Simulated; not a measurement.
## Cr2CO2 MXene monolayer in a perpendicular field

What dipole does a perpendicular field induce in the Cr2CO2 MXene monolayer? A positive field points along +c.

Method: plane-wave DFT, PBE-D3(BJ), built-in PAW.

### Step 1. The structure

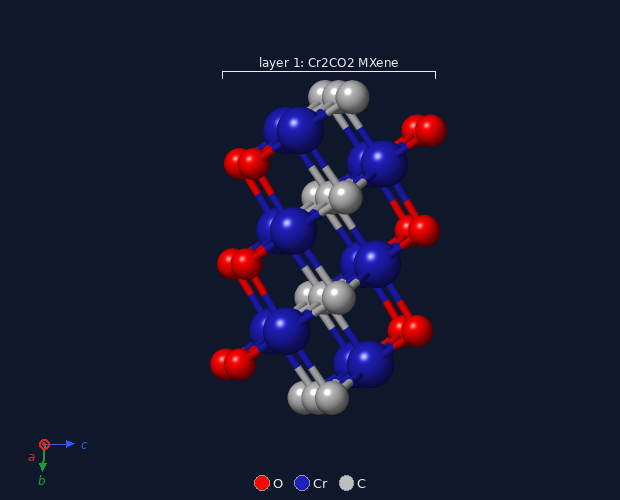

Start, viewed from the side, with the c axis across the page; oxygen red, chromium blue, carbon light grey. 2×3×1 cells are drawn. Some periodic images of atoms are drawn too.

The cell holds 5 atoms: 2 O, 2 Cr and 1 C. Cell: a = 2.836 Å, b = 2.836 Å, c = 39.409 Å, α = 90.0°, β = 90.0°, γ = 120.0°. Vacuum lies along c.

### Step 2. Relaxation

The starting cell is a guess, so the in-plane lattice and the atoms are relaxed first, with the slab cut off from its images along the normal.

File input.yaml:

```yaml
crystal:
  lattice:
    - [2.835976, 0.0, 0.0]
    - [-1.417988, 2.4560272605, 0.0]
    - [0.0, 0.0, 39.4087888496]
  atoms:
    - { symbol: O, position: [0.3333333333, 0.6666666667, 0.4466008856] }
    - { symbol: Cr, position: [0.6666666667, 0.3333333333, 0.4716053042], spin: 2.0 }
    - { symbol: C, position: [0.0, 0.0, 0.5] }
    - { symbol: Cr, position: [0.3333333333, 0.6666666667, 0.5283946958], spin: 2.0 }
    - { symbol: O, position: [0.6666666667, 0.3333333333, 0.5533991144] }
  periodic: [true, true, false]
magnetization:
  spin_polarized: true
kpoints:
  mp_grid: { grid: [12, 12, 1] }
hamiltonian:
  xc: pbe
  dispersion: d3bj
scf:
  occupations: { method: fermi_dirac, width: 0.05 }
  convergence: { dr2_threshold: 1.0e-09 }
relax:
  f_tol: 0.004
  max_steps: 90
  cell: {}
output:
  write_potential: true
  write_density: true
  volumetric_format: npy
```

Run with:

```sh
$ dft run input.yaml --threads 2 --pin off --max-ram 3072MiB --backend cpu --events-out ev --progress --plain --runs-dir out
```

Numbers of over 12 decimals in the logs are rounded to 6 here.

The program printed:

```text
Warning: relax.cell: scf.convergence.dr2_threshold = 1e-9 eV is looser than the 2.47660008512e-10 eV advised for a relaxation that steers and ends on the stress (1e-10 eV for each atom of the cell: 5, times the square of relax.cell.stress_2d_tol = 0.05 N/m over 14.2 Å (the atoms' height at the walk's start and 5 Å past either face), 3.519e-2 GPa, over a crystal's default 0.05). What an SCF threshold leaves in a stress goes as its square root, and in the free energy as the threshold itself, and one threshold admits the most on a small cell: [figures from the program's tests cut] Set scf.convergence.dr2_threshold to 2.47660008512e-10 eV or tighter. [rest of the remark cut]
Engine: dft, x86_64-unknown-linux-gnu
Pseudopotentials: kind: paw
Pseudopotential: O, paw, valence charge 6, recommended cutoff 420 eV (normal), O.paw
Pseudopotential: Cr, paw, valence charge 14, recommended cutoff 420 eV (normal), Cr.paw
Pseudopotential: C, paw, valence charge 4, recommended cutoff 420 eV (normal), C.paw
Functional definition: PBE
  parameter kappa = 0.804
  parameter beta = 0.066725
  exchange = pbe_x(kappa = kappa, mu = beta*pi^2/3)
  correlation = pbe_c(beta = beta)
Crystal: 5 atoms, lattice volume = 274.491 Å³
Basis set: ecut = 420 eV, 5399 PW (Γ), exchange–correlation on 40×40×540 points (8 copies of the dense FFT grid, shifted against one another)
Bands: 29, of which v1, the nominal top of the filled ones, is band 22 counted from 1 (21 counted from 0)
Symmetry: 12 space group operations
Space group: P-3m1 (ITA 164), of the structure as read, at distance tolerance 6.5e-5 Å
Magnetic group: BNS 164.85 (UNI 1315), of the structure as read, at distance tolerance 6.5e-5 Å
k-points: 19 of 144
Non-local potential: O, projectors of the file, l = 0: 2, l = 1: 2, l = 2: 1
Non-local potential: Cr, projectors of the file, l = 0: 3, l = 1: 2, l = 2: 3, l = 3: 1
Non-local potential: C, projectors of the file, l = 0: 2, l = 1: 2, l = 2: 1
PAW form: soft (Blöchl's): semilocal exchange-correlation on the pseudo side does not see the compensation charge
PAW one-centre angular grid: O, 110 points (default); XC on 64 Gauss nodes
PAW one-centre angular grid: Cr, 590 points (default); XC on 64 Gauss nodes
PAW one-centre angular grid: C, 110 points (default); XC on 64 Gauss nodes
Initial density: superposition of atomic densities (neutral atoms: chi_scale 0, normalization atom)
Starting moments: Σ|m| = 4 μB on 2 of 5 sites
Initial wavefunctions: pseudopotential atomic-orbital guess
Functional: x = pbe(κ = 0.804, μ = 0.219515), c = pbe(β = 0.066725)
SCF iter   1: F=—  HF=-8152.919379 eV  |F-HF|=—  |Δ(HF+E_count)|=         —  Δρ=7.60e-2 (↑7.60e-2 ↓5.84e-2)  dr2=5.05e1  dr2_m=5.76e-1  M=2.453 μB ∫|m|=2.682 μB  β_m=0.30  ethr=3.10e-3  ⟨swp⟩=14.7  Hψ=8705  notcnv=0
Mixer restart at iter 1: flushing history
preconditioner: auto → LDOS  [metal: Δε(μ)=0.086 eV  Ē_g=10.952 eV  σ=0.050 eV  W_gap=0.40  n_scr=24 (ndim 8)  ℏωp=11.9 eV  f_vac=0.809  D(μ)=3.11/eV (n_scr^D=16)]
spin=Collinear: LDOS preconditioning applied to the charge; magnetization (m = ρ↑ − ρ↓) channel mixes plain (no charge-response kernel on spin).
SCF iter   2: F=—  HF=-8144.419079 eV  |F-HF|=—  |Δ(HF+E_count)|=    8.50e0  Δρ=3.86e-2 (↑3.86e-2 ↓3.35e-2)  dr2=1.56e1  dr2_m=1.43e-1  M=2.534 μB ∫|m|=2.843 μB  β_m=0.46  ethr=3.10e-3  ⟨swp⟩=5.0  Hψ=3382  notcnv=0  defer=33
SCF iter   3: F=—  HF=-8141.505565 eV  |F-HF|=—  |Δ(HF+E_count)|=    2.91e0  Δρ=7.02e-3 (↑7.02e-3 ↓5.73e-3)  dr2=1.46e-1  dr2_m=2.06e-2  M=2.568 μB ∫|m|=3.016 μB  β_m=0.58  ethr=3.10e-3  ⟨swp⟩=4.6  Hψ=3490  notcnv=0  defer=32
SCF iter   4: F=—  HF=-8141.530059 eV  |F-HF|=—  |Δ(HF+E_count)|=         —  Δρ=6.46e-3 (↑6.46e-3 ↓2.63e-3)  dr2=8.96e-2  dr2_m=4.05e-2  M=2.267 μB ∫|m|=2.706 μB  β_m=0.58  ethr=3.31e-4  ⟨swp⟩=3.6  Hψ=3147  notcnv=0  defer=27
SCF iter   5: F=—  HF=-8141.532162 eV  |F-HF|=—  |Δ(HF+E_count)|=   2.10e-3  Δρ=1.36e-3 (↑1.36e-3 ↓1.08e-3)  dr2=9.98e-3  dr2_m=2.36e-3  M=2.303 μB ∫|m|=2.757 μB  β_m=0.65  ethr=2.04e-4  ⟨swp⟩=3.2  Hψ=2045  notcnv=0  defer=27
SCF iter   6: F=—  HF=-8141.538122 eV  |F-HF|=—  |Δ(HF+E_count)|=   5.96e-3  Δρ=6.63e-4 (↑6.58e-4 ↓6.63e-4)  dr2=3.23e-3  dr2_m=4.26e-5  M=2.316 μB ∫|m|=2.769 μB  β_m=0.64  ethr=2.27e-5  ⟨swp⟩=3.1  Hψ=2842  notcnv=0  defer=27
SCF iter   7: F=—  HF=-8141.537888 eV  |F-HF|=—  |Δ(HF+E_count)|=   2.34e-4  Δρ=4.85e-4 (↑4.85e-4 ↓3.07e-4)  dr2=5.48e-4  dr2_m=3.44e-4  M=2.294 μB ∫|m|=2.741 μB  β_m=0.61  ethr=7.35e-6  ⟨swp⟩=3.9  Hψ=2772  notcnv=0  defer=27
SCF iter   8: F=—  HF=-8141.537815 eV  |F-HF|=—  |Δ(HF+E_count)|=   7.29e-5  Δρ=2.24e-4 (↑2.24e-4 ↓1.80e-4)  dr2=1.20e-4  dr2_m=9.08e-5  M=2.293 μB ∫|m|=2.739 μB  β_m=0.81  ethr=1.24e-6  ⟨swp⟩=2.9  Hψ=1867  notcnv=0  defer=27
SCF iter   9: F=—  HF=-8141.537807 eV  |F-HF|=—  |Δ(HF+E_count)|=   8.41e-6  Δρ=7.74e-5 (↑1.86e-5 ↓7.74e-5)  dr2=1.64e-5  dr2_m=2.99e-6  M=2.291 μB ∫|m|=2.735 μB  β_m=0.90  ethr=2.73e-7  ⟨swp⟩=3.4  Hψ=2469  notcnv=0  defer=27
SCF iter  10: F=—  HF=-8141.537819 eV  |F-HF|=—  |Δ(HF+E_count)|=   1.24e-5  Δρ=2.25e-5 (↑2.25e-5 ↓1.09e-5)  dr2=2.30e-6  dr2_m=1.17e-7  M=2.287 μB ∫|m|=2.729 μB  β_m=0.80  ethr=3.72e-8  ⟨swp⟩=3.2  Hψ=2388  notcnv=0  defer=27
SCF iter  11: F=—  HF=-8141.537819 eV  |F-HF|=—  |Δ(HF+E_count)|=   1.96e-7  Δρ=5.04e-6 (↑5.04e-6 ↓3.67e-6)  dr2=8.88e-8  dr2_m=4.26e-9  M=2.288 μB ∫|m|=2.730 μB  β_m=0.87  ethr=5.23e-9  ⟨swp⟩=3.8  Hψ=2500  notcnv=0  defer=27
SCF iter  12: F=—  HF=-8141.537819 eV  |F-HF|=—  |Δ(HF+E_count)|=   7.44e-8  Δρ=9.67e-7 (↑6.17e-7 ↓9.67e-7)  dr2=2.69e-9  dr2_m=7.44e-10  M=2.288 μB ∫|m|=2.730 μB  β_m=0.83  ethr=2.02e-10  ⟨swp⟩=3.5  Hψ=2632  notcnv=0  defer=27
SCF iter  13: F=—  HF=-8141.537819 eV  |F-HF|=—  |Δ(HF+E_count)|=   1.39e-8  Δρ=2.79e-7 (↑2.79e-7 ↓1.91e-7)  dr2=1.40e-10  dr2_m=6.07e-11  M=2.288 μB ∫|m|=2.730 μB  β_m=0.91  ethr=6.11e-12  ⟨swp⟩=4.0  Hψ=2707  notcnv=0  defer=27
SCF iter  14: F=-8141.537819 eV  HF=-8141.537819 eV  |F-HF|=2.20e-10  |Δ(HF+E_count)|=  6.98e-10  Δρ=9.08e-8 (↑9.08e-8 ↓5.30e-8)  dr2=2.81e-11  dr2_m=4.51e-12  M=2.288 μB ∫|m|=2.730 μB  ethr=1.00e-12  ⟨swp⟩=8.1  Hψ=7860  notcnv=0
SCF 1 converged in 14 iterations: F = -8141.537819 eV  dr2 = 2.81e-11
  greatest PAW one-centre occupation: 1.000 electrons in one spin orbital (limit 2), on the Cr atom at site 3 (counted from 0), in its partial waves of l = 0
[...]
relax step   4: F+E_penalty+E_count = -8141.77072733 eV  Δ(F+E_penalty+E_count) = -6.610e-2 eV  max|allowed force component| = 7.599e-2 eV/Å  Δτ_max = 0.0652 Å  P = -0.071 N/m  Ω = 282.212 Å³  energy of the carried Pulay correction = -5.742e-3 eV  fix = [c, alpha, beta]  reactions: c -0.000 N/m  (11 SCF iters, accepted)
[...]
relax step   5: F+E_penalty+E_count = -8141.77062284 eV  Δ(F+E_penalty+E_count) = +1.045e-4 eV  max|allowed force component| = 2.123e-2 eV/Å  Δτ_max = 0.0083 Å  P = -0.289 N/m  Ω = 282.790 Å³  energy of the carried Pulay correction = -6.165e-3 eV  fix = [c, alpha, beta]  reactions: c -0.000 N/m  (8 SCF iters, accepted)
[...]
relax step   6: F+E_penalty+E_count = -8141.77109748 eV  Δ(F+E_penalty+E_count) = -4.746e-4 eV  max|allowed force component| = 8.742e-3 eV/Å  Δτ_max = 0.0017 Å  P = -0.122 N/m  Ω = 282.378 Å³  energy of the carried Pulay correction = -5.863e-3 eV  fix = [c, alpha, beta]  reactions: c -0.000 N/m  (7 SCF iters, accepted)
[...]
relax step   7: F+E_penalty+E_count = -8141.77129620 eV  Δ(F+E_penalty+E_count) = -1.987e-4 eV  max|allowed force component| = 3.151e-3 eV/Å  Δτ_max = 0.0010 Å  P = +0.019 N/m  Ω = 282.143 Å³  energy of the carried Pulay correction = -5.691e-3 eV  fix = [c, alpha, beta]  reactions: c +0.000 N/m  (7 SCF iters, accepted)
[...]
relax step   8: F+E_penalty+E_count = -8141.77798618 eV  Δ(F+E_penalty+E_count) = -6.690e-3 eV  max|allowed force component| = 3.594e-3 eV/Å  Δτ_max = 0.0000 Å  P = +0.198 N/m  Ω = 282.143 Å³  fix = [c, alpha, beta]  reactions: c +0.000 N/m  stress off target by 1.98e-1 N/m on what of the cell is left free  SCF on the basis re-selected at this cell (its energy is not comparable with the rows above)  (7 SCF iters)
[...]
relax step   9: F+E_penalty+E_count = -8141.77779213 eV  Δ(F+E_penalty+E_count) = +1.940e-4 eV  max|allowed force component| = 3.371e-4 eV/Å  Δτ_max = 0.0012 Å  P = +0.010 N/m  Ω = 282.491 Å³  energy of the carried Pulay correction = -2.478e-4 eV  fix = [c, alpha, beta]  reactions: c +0.000 N/m  (7 SCF iters, accepted)
iter 1 solved again at ethr=8.12e-8 eV; its pass at ethr=3.10e-3 eV (dr2=3.57e-5 eV) is discarded
SCF iter   1: F=—  HF=-8141.777598 eV  |F-HF|=—  |Δ(HF+E_count)|=         —  Δρ=1.55e-5 (↑1.55e-5 ↓9.94e-6)  dr2=5.51e-8  dr2_m=2.64e-8  M=3.969 μB ∫|m|=4.541 μB  β_m=0.65  ethr=8.12e-8  ⟨swp⟩=6.4  Hψ=13711  notcnv=0
preconditioner: auto → LDOS  [metal: Δε(μ)=0.031 eV  Ē_g=8.630 eV  σ=0.050 eV  W_gap=0.15  n_scr=20 (ndim 8)  ℏωp=11.7 eV  f_vac=0.815  D(μ)=2.64/eV (n_scr^D=16)]
spin=Collinear: LDOS preconditioning applied to the charge; magnetization (m = ρ↑ − ρ↓) channel mixes plain (no charge-response kernel on spin).
SCF iter   2: F=—  HF=-8141.777965 eV  |F-HF|=—  |Δ(HF+E_count)|=   3.67e-4  Δρ=5.50e-6 (↑5.50e-6 ↓3.57e-6)  dr2=2.08e-8  dr2_m=3.26e-9  M=3.969 μB ∫|m|=4.541 μB  β_m=0.59  ethr=1.25e-10  ⟨swp⟩=4.7  Hψ=3506  notcnv=0
SCF iter   3: F=—  HF=-8141.778056 eV  |F-HF|=—  |Δ(HF+E_count)|=   9.05e-5  Δρ=1.21e-6 (↑1.21e-6 ↓7.88e-7)  dr2=1.48e-9  dr2_m=1.81e-10  M=3.969 μB ∫|m|=4.541 μB  β_m=0.64  ethr=4.72e-11  ⟨swp⟩=3.6  Hψ=2159  notcnv=0
SCF iter   4: F=-8141.778069 eV  HF=-8141.778069 eV  |F-HF|=8.14e-8  |Δ(HF+E_count)|=   1.27e-5  Δρ=1.57e-7 (↑1.57e-7 ↓1.24e-7)  dr2=2.37e-10  dr2_m=4.10e-12  M=3.969 μB ∫|m|=4.541 μB  ethr=2.27e-12  ⟨swp⟩=12.5  Hψ=9427  notcnv=0
SCF 10 converged in 4 iterations: F = -8141.778069 eV  dr2 = 2.37e-10
relax step  10: F+E_penalty+E_count = -8141.77806872 eV  Δ(F+E_penalty+E_count) = -2.766e-4 eV  max|allowed force component| = 3.503e-4 eV/Å  Δτ_max = 0.0000 Å  P = +0.014 N/m  Ω = 282.491 Å³  fix = [c, alpha, beta]  reactions: c +0.000 N/m  stress off target by 1.39e-2 N/m on what of the cell is left free  SCF on the basis re-selected at this cell (its energy is not comparable with the rows above)  (4 SCF iters)
basis re-selected at this cell: Δ(F+E_penalty+E_count) = -2.766e-4 eV, ΔP = +0.004 N/m vs the last step (what re-selecting the basis moved, of the pressure what is left beyond the Pulay correction that the steps carried, after the strain that the cell walked since its last selection, with what the two solves' SCF thresholds leave and, on support functions, any second-order correction that the steps lacked; it is no m [...]
WARN: The output density's exchange-correlation potential varies sharply where the density is thin. Do not read a vacuum level from v_tot or v_xc, or from such a field of the output density. On a cell that repeats whose density bears no net charge and no dipole along the vacuum's axis use v_es (v_loc + v_h of the components); under efield.dipole_correction with no amplitude use v_es + v_field, which holds any externa [...]
SCF converged after 4 iterations
Magnetization: 3.9688 μB (23.9844 up, 20.0156 down)
Absolute magnetization: 4.5424 μB (∫|ρ↑−ρ↓|, with the PAW one-centre terms)
Spin contamination: 0.1253 ħ² per cell (⟨S²⟩ above its minimum at these occupations)
Per-site moments (μB) at R_I (Å): [(-0.0034881, 0.785183), (1.716203, 0.785183), (-0.209988, 0.864503), (1.716203, 0.785183), (-0.0034881, 0.785183)]
Free energy (F): -8141.778069 eV
Harris-Foulkes:  -8141.778069 eV  (|F-HF|=8.14e-8)
Internal energy: -8141.756862 eV  (E = F + TS)
E sigma→0 (E₀):  -8141.767465 eV
Entropy (-TS):   -0.021207 eV (-4.241 meV/atom)
Fermi energy:    -6.225355 eV
--- Per-component energies (eV) ---
  E_band       = -1272.634890
  E_kinetic    = 1119.507194
  E_local      = -199415.883061  (includes V_loc(G=0)·N_el)
  E_nonlocal   = 280.293477
  E_hartree    = 98948.818998
  E_xc         = -473.702019
  E_vxc        = -602.505357  (∫ρ·V_xc dr)
  E_paw        = -2802.988811  (= ΣΔE_a)
  E_vpaw       = -551.692882  (= ΣTr[D̂ρ^β])
  E_aug_tail   = 0.005795  (compensation charges beyond the density's cutoff)
  E_ewald      = 94203.079626
  E_disp       = -0.888062  (pairwise vdW)
  E_smearing   = -0.021207  (= −TS)
  E_closure    = 0.000000  (closes the sum)
  Σ components = -8141.778069   (vs F -8141.778069, Δ=0.00e0)
--- Forces (eV/Å), atoms counted from 1 ---
  atom   1  O      0.00000000     0.00000000    -0.00035028
  atom   2  Cr     0.00000000     0.00000000     0.00011273
  atom   3  C     -0.00000000     0.00000000     0.00000000
  atom   4  Cr     0.00000000    -0.00000000    -0.00011273
  atom   5  O      0.00000000    -0.00000000     0.00035028
  max |Σ_I F_I| component: 3.70e-17 eV/Å
--- 2D stress c σ (N/m, compression-positive) ---
        0.013935       0.000000      -0.000000
        0.000000       0.013935      -0.000000
       -0.000000      -0.000000       0.000000
  P = ½ c Tr σ = 0.0139 N/m
--- Band table (eV; the first three rows and the last of 38) ---
  k-point 0 ↑: bands = [... 18 lower, -8.0334, -7.7233, -7.4969, -7.4969, -6.5870, -6.5870, -6.5254, -5.8877, ... 3 higher]
  k-point 1 ↑: bands = [... 18 lower, -8.2814, -7.7009, -7.5052, -7.4669, -6.8895, -6.3633, -6.1090, -5.9098, ... 3 higher]
  k-point 2 ↑: bands = [... 18 lower, -8.6887, -8.0960, -7.5176, -7.2938, -6.8866, -6.0390, -6.0204, -5.6792, ... 3 higher]
  k-point 18 ↓: bands = [... 18 lower, -9.6032, -9.6032, -5.3622, -4.9116, -4.9116, -4.2048, -3.9575, -3.9575, ... 3 higher]
  the weakly bound empty levels are not read free of the cell's end (no_gap_told)
--- Relaxed structure (8 steps of the walk, 8 accepted, 2 SCFs on fresh bases) ---
  F+E_penalty+E_count = -8141.77806872 eV   max|allowed force component| = 3.503e-4 eV/Å   (the final SCF, on the basis selected at the relaxed cell)
  cell:  # Å, volume = 282.4905 Å³
    - [2.877001, 0.0, 0]
    - [-1.438501, 2.491556, 0]
    - [0, 0, 39.4087888496]
  atoms:
    - { symbol: O, position: [0.333333, 0.666667, 0.443983] }
    - { symbol: Cr, position: [0.666667, 0.333333, 0.467572] }
    - { symbol: C, position: [0, 0, 0.500000] }
    - { symbol: Cr, position: [0.333333, 0.666667, 0.532428] }
    - { symbol: O, position: [0.666667, 0.333333, 0.556017] }
```

Run time: 1.7 min. Hardware: 2 threads of Intel Xeon Platinum 8488C (Sapphire Rapids), shared host; peak memory 0.7 GiB.

Relaxation path:

| step | energy less that of the first step (eV) | largest force component (eV/Å) | volume (Å³) |
| --- | --- | --- | --- |
| 1 | 0.0000 | 0.7987 | 274.49 |
| 2 | -0.1240 | 0.6134 | 271.03 |
| 3 | -0.1668 | 0.5662 | 272.84 |
| 4 | -0.2329 | 0.0760 | 282.21 |
| 5 | -0.2328 | 0.0212 | 282.79 |
| 6 | -0.2333 | 0.0087 | 282.38 |
| 7 | -0.2335 | 0.0032 | 282.14 |
| 8* | -0.2402 | 0.0036 | 282.14 |
| 9 | -0.2400 | 0.0003 | 282.49 |
| 10* | -0.2402 | 0.0003 | 282.49 |

Relaxation steps marked * repeat the geometry before them on a plane-wave basis chosen anew for their cell, so energy and pressure can jump there.

The run keeps the 12 symmetry operations that it works with, so distortions that break them were not tested.

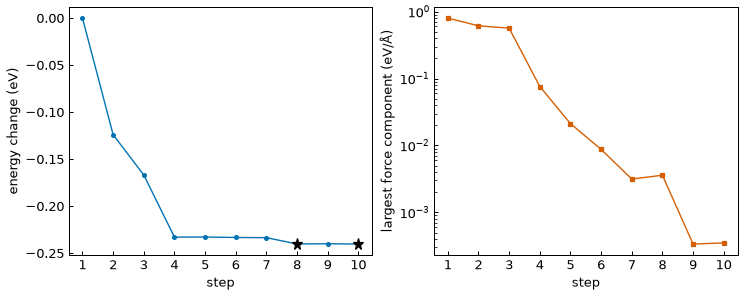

Energy and largest force along the relaxation. Stars mark steps on a basis chosen anew.

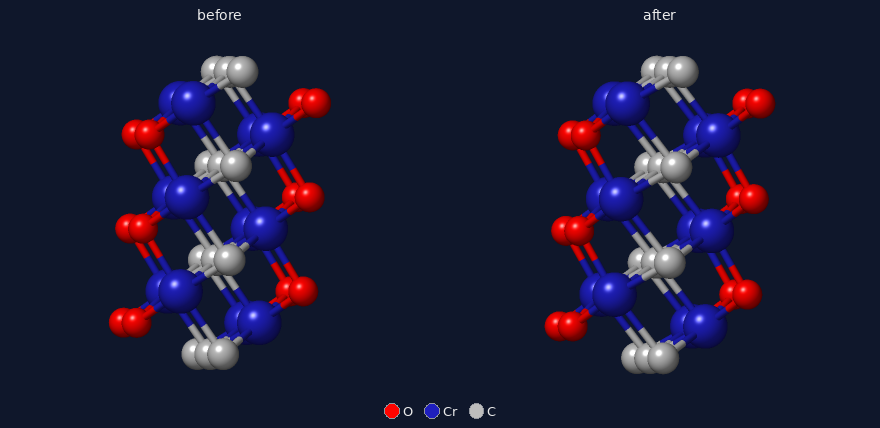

Before and after, at one scale.

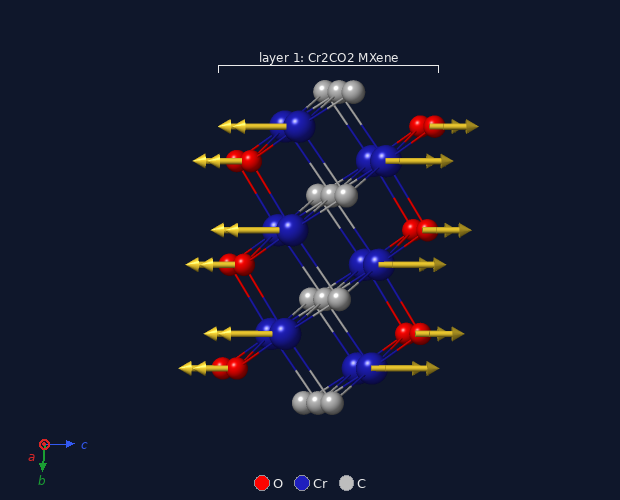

Displacements in the relaxation, exaggerated, measured against the changing cell; the longest in the cell stands for 0.16 Å. 2×3×1 cells are drawn. Some periodic images of atoms are drawn too.

| cell as run | before | after | change |
| --- | --- | --- | --- |
| a (Å) | 2.836 | 2.877 | +1.4 % |
| b (Å) | 2.836 | 2.877 | +1.4 % |

The atoms that moved most (Å, along periodic axes as changes of fractional coordinates times the final cell, across vacuum about the mean position):

| atom | dx | dy | dz | length |
| --- | --- | --- | --- | --- |
| Cr2 | 0.000 | 0.000 | -0.159 | 0.159 |
| Cr4 | 0.000 | 0.000 | 0.159 | 0.159 |
| O1 | 0.000 | 0.000 | -0.103 | 0.103 |
| O5 | 0.000 | 0.000 | 0.103 | 0.103 |

The relaxed structure:

```cif
data_structure
_symmetry_space_group_name_H-M 'P 1'
_symmetry_Int_Tables_number 1
_cell_length_a 2.8770
_cell_length_b 2.8770
_cell_length_c 39.4088
_cell_angle_alpha 90.000
_cell_angle_beta 90.000
_cell_angle_gamma 120.000
_cell_volume 282.49
loop_
_atom_site_label
_atom_site_type_symbol
_atom_site_fract_x
_atom_site_fract_y
_atom_site_fract_z
_atom_site_occupancy
O1 O 0.33333 0.66667 0.44398 1
Cr2 Cr 0.66667 0.33333 0.46757 1
C3 C 0.00000 0.00000 0.50000 1
Cr4 Cr 0.33333 0.66667 0.53243 1
O5 O 0.66667 0.33333 0.55602 1
```

Numbers from this step:

```yaml
energy_at_zero_smearing: -8141.7675 eV
total_moment: 3.969 μB
site_moments: -0.003488, 1.716, -0.2100, 1.716, -0.003488 μB
```

Site moment by atom:

| atom | site moment (μB) |
| --- | --- |
| O1 | 0.00 |
| Cr2 | 1.72 |
| C3 | -0.21 |
| Cr4 | 1.72 |
| O5 | 0.00 |

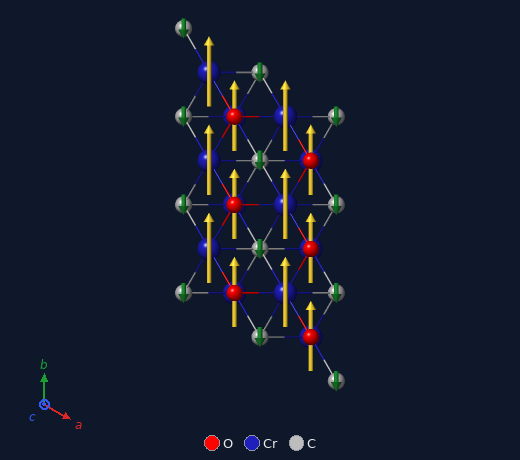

Site moment as arrows, the longest 1.72 μB. Up and down stand for the sign. Arrows give size and sign along the axis of quantisation, drawn up and down the page. Each arrow also spans its atom, so small moments look longer than they are. The two directions have two colours. 2×3×1 cells are drawn. Some periodic images of atoms are drawn too.

The lattice constant a goes from 2.836 to 2.877 Å.

[end of part 1 of 2]

[Logs are printed without paths, hosts, clocks, repeated set-up lines and the standing remarks that a program may print on its own settings, such as how far it seeks lower states.]

[Hosts, paths, dates, database ids (printed as entryN), source tags and the programs' standing remarks are cut or masked in the printed files.]

[Maps of the electrostatic potential energy from the program leave out the sawtooth potential of an applied field or a dipole correction, so their vacuum need not be flat; planar profiles and work functions include it.]
